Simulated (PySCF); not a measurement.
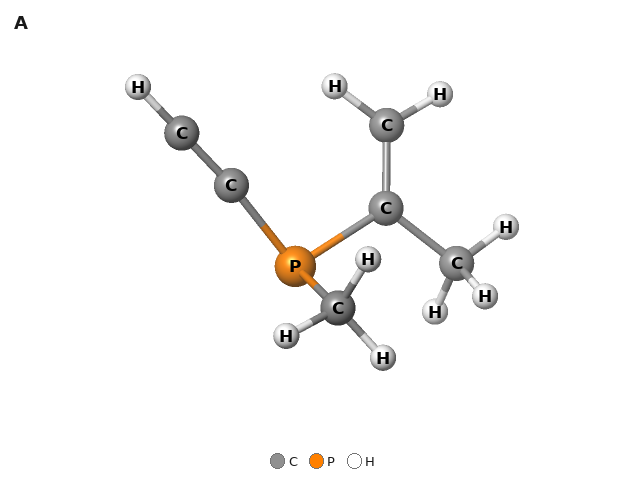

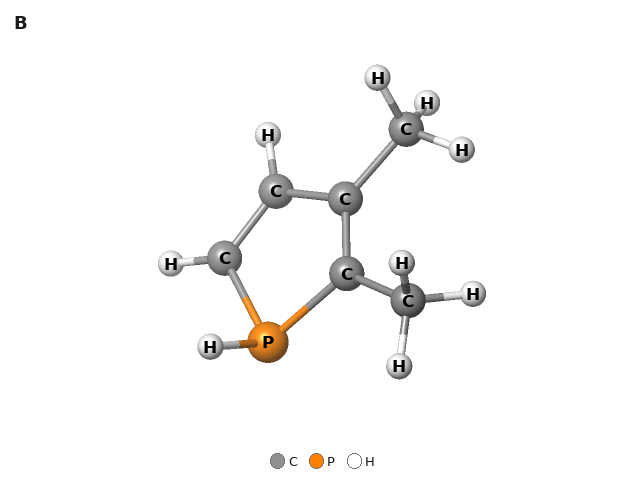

2 stationary structures of one formula. Geometries: PBE0-D3(BJ)/def2-SVP. Electronic energies: PBE0/pcSseg-1 (PySCF 2.14.0), without zero-point energy. No frequency run is at hand to confirm each as a minimum. Each is one conformer, not always the lowest.

Question: Rank them by energy, lowest first.

Answer: B is lowest; A lies 177.7 kJ/mol above it. A is `C#CP(C)C(=C)C`, B is `Cc1cc[pH]c1C`.

Run times: of two timed runs behind this (PBE0/pcSseg-1 NMR shielding), the shorter needed 18 s of wall time and the longer 48 s, on one thread of Arm Neoverse V2 or Intel Xeon Platinum 8488C. Shared hosts.
